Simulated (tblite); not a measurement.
# Run report: C2H4GaN (charge +1), property calculation

- system: C2H4GaN, charge +1, multiplicity 2
- method: GFN1-xTB, R-SCC (tblite 0.8.0)

The geometry is that of the parent species in another charge or spin state. The geometry comes from this level: GFN2-xTB.

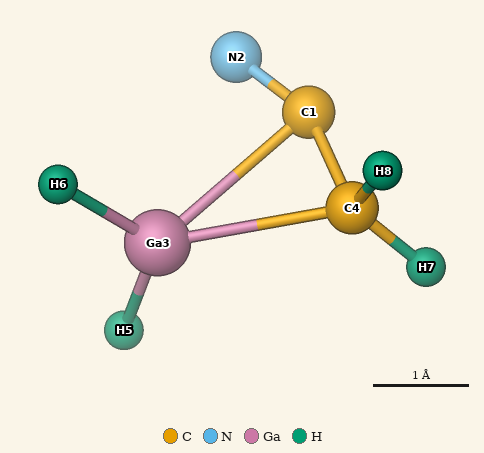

Figure 1. The structure as given in the input (ball-and-stick view, seen at a tilt; atoms are numbered from 1 in the order of the input). Sticks mark near contacts.

### Input (xtb_job.py)
```python
import json
import numpy as np
from tblite.interface import Calculator
from tblite.interface import symbols_to_numbers

symbols = list(map(str, np.loadtxt("geom.xyz", skiprows=2, usecols=0, dtype=str, ndmin=1)))
numbers = np.array(symbols_to_numbers(symbols))
positions = np.loadtxt("geom.xyz", skiprows=2, usecols=(1, 2, 3), ndmin=2) / 0.52917721

def energy(solvent=None):
    tb = Calculator("GFN1-xTB", numbers, positions, charge=1, uhf=1)
    tb.set("verbosity", 0)
    if solvent:
        tb.add("alpb-solvation", solvent)
    return tb.singlepoint()

result = energy()
solvents = ["hexadecane", "woctanol", "dmso", "nitromethane", "ch2cl2", "thf", "cs2", "octanol"]
runs = [energy(s) for s in solvents]
print(f"gas phase: E = {result.get('energy'):.8f} Eh, dipole {np.linalg.norm(result.get('dipole')) * 2.541746:.3f} D")
print("solvent          dG(solv)/eV   dipole/D")
for s, x in zip(solvents, runs):
    print(f"{s:<14} {(x.get('energy') - result.get('energy')) * 27.211386:12.4f} {np.linalg.norm(x.get('dipole')) * 2.541746:12.3f}")
out = {k: np.asarray(result.get(k)).tolist() for k in ("energy", "gradient", "charges", "dipole", "orbital-energies", "orbital-occupations")}
out.update(symbols=symbols, positions=(positions * 0.529177210903).tolist(), state_energies=[float(x.get("energy")) for x in runs], state_dipoles=[float(np.linalg.norm(x.get("dipole"))) for x in runs])
json.dump(out, open("results.json", "w"))
```

### File geom.xyz
```
8
start geometry
C      0.696000    -0.611650     0.671200
N      1.453650     0.134250     1.152040
Ga    -0.187270     1.073490    -0.340330
C     -0.385830    -1.026700    -0.131040
H      0.700300     1.608560    -1.480180
H     -0.991120     1.978110     0.612480
H     -0.082480    -1.699770    -0.934600
H     -1.203240    -1.456290     0.450430
```

Launch command:
```bash
python xtb_job.py
```

### What the program printed
```
gas phase: E = -10.30177573 Eh, dipole 2.882 D
solvent          dG(solv)/eV   dipole/D
hexadecane          -1.2759        3.089
woctanol            -1.8160        3.259
dmso                -2.3429        3.414
nitromethane        -2.2717        3.343
ch2cl2              -2.2108        3.355
thf                 -2.0163        3.310
cs2                 -1.6774        3.178
octanol             -1.8042        3.247
```

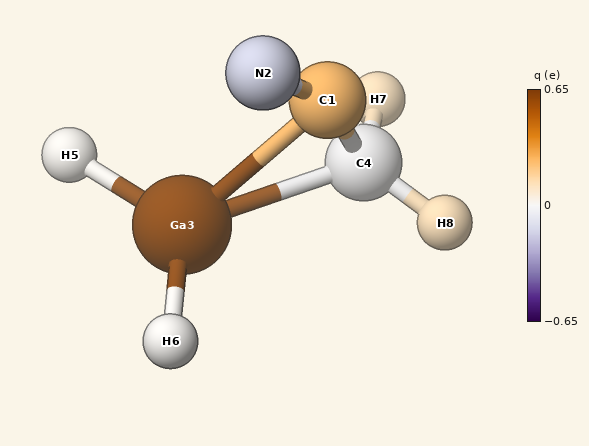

Figure 2. Mulliken charges, as the colour of each atom (ball-and-stick view, seen at a tilt; atoms are numbered from 1 in the order of the input). By element: C −0.03 to +0.26, N −0.14, Ga +0.62 and H +0.01 to +0.13 e.

### Summary

| quantity | value |
| --- | --- |
| outcome | converged |
| total energy | −10.301776 hartree |
| basis functions | 29 |
| largest force | 1.908 eV/Å |
| hardware | 1 thread of Intel Xeon @ 2.90GHz (Ice Lake), 64 GiB of memory available, shared host |
| peak memory | 0.11 GiB |

The tblite run behind this (8 atoms in its input) took 0.16 s of wall time on one thread of Intel Xeon Platinum 8375C (Ice Lake). The machine was shared with other jobs.
